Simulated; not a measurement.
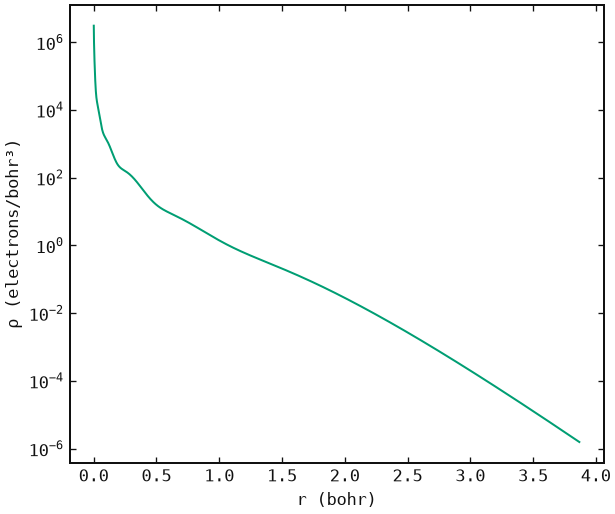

The Pu¹¹⁺ ion in the configuration [Xe] 4f14 5d10 6s1 6p4 (6p1/2: 2, 6p3/2: 2). Computed with the in-house radial solver: Dirac Kohn-Sham, PBE, spin-unpolarised, spherical densities, finite nucleus.

The plot shows the electron density ρ(r) on a logarithmic scale.

Question: Describe it and give its main numbers.

Answer: The density falls from 3.1×10⁶ electrons/bohr³ at the inner end (r = 0.00053 bohr) to 0.001 at r = 2.70 bohr, a common measure of the size of an atom or ion. The steps in the slope mark the shells; the radial density has its minima at 0.017, 0.072 and 0.20 bohr.

Run time: the run behind this took 0.13 s of wall time on one thread (processor not recorded).
